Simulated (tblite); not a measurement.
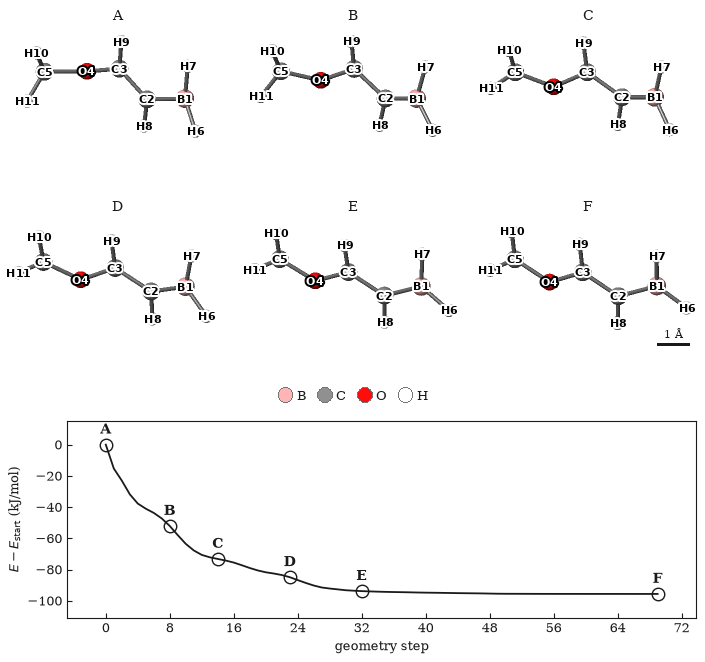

Frames of a relaxation of C₃H₆BO (multiplicity 2), marked on the history of the run. Style: ball-and-stick. Shown at a tilt.

Level of theory: GFN2-xTB geometry optimisation, gas phase in tblite 0.8.0. 

What happens along the run?

After 69 geometry steps the energy has fallen by 95.7 kJ/mol. The largest move after the best rigid fit is that of H6, 0.94 Å. Largest moves by element: H 0.94 Å, O 0.78 Å, C 0.50 Å, B 0.13 Å. Some distances before and after: O4–C5 1.400 → 1.317 Å, B1–C2 1.590 → 1.520 Å, C3–O4 1.398 → 1.331 Å, C2–C3 1.309 → 1.360 Å. Bond angles that change, for instance: H10–C5–H11 115.7° → 122.7°, C2–B1–H7 113.4° → 119.7°, C3–C2–H8 120.1° → 114.8°. Among other motions, groups turn about C3–O4 by about 60°, B1–C2 by about 20°. The run took 0.25 s on 1 thread of Arm Neoverse V1 (shared host). From step 0 to 8: O4 moves most (0.32 Å), energy −52.1 kJ/mol. From step 8 to 14: H11 moves most (0.33 Å), energy −21.1 kJ/mol. From step 14 to 23: H6 moves most (0.28 Å), energy −11.7 kJ/mol. From step 23 to 32: H6 moves most (0.32 Å), energy −8.93 kJ/mol. From step 32 to 69: H6 moves most (0.24 Å), energy −1.81 kJ/mol.

| step | E − E(0), kJ/mol |
| --- | --- |
| 0 | 0.00 |
| 1 | -15.28 |
| 2 | -23.03 |
| 3 | -31.79 |
| 4 | -37.76 |
| 5 | -41.03 |
| 6 | -43.74 |
| 7 | -47.30 |
| 8 | -52.11 |
| 9 | -57.99 |
| 10 | -63.56 |
| 13 | -72.17 |
| 16 | -75.54 |
| 19 | -80.59 |
| 22 | -83.52 |
| 26 | -90.26 |
| 29 | -92.72 |
| 32 | -93.84 |
| 35 | -94.33 |
| 38 | -94.62 |
| 41 | -94.89 |
| 44 | -95.13 |
| 47 | -95.32 |
| 50 | -95.55 |
| 53 | -95.59 |
| 57 | -95.62 |
| 60 | -95.63 |
| 63 | -95.64 |
| 66 | -95.65 |
| 69 | -95.65 |
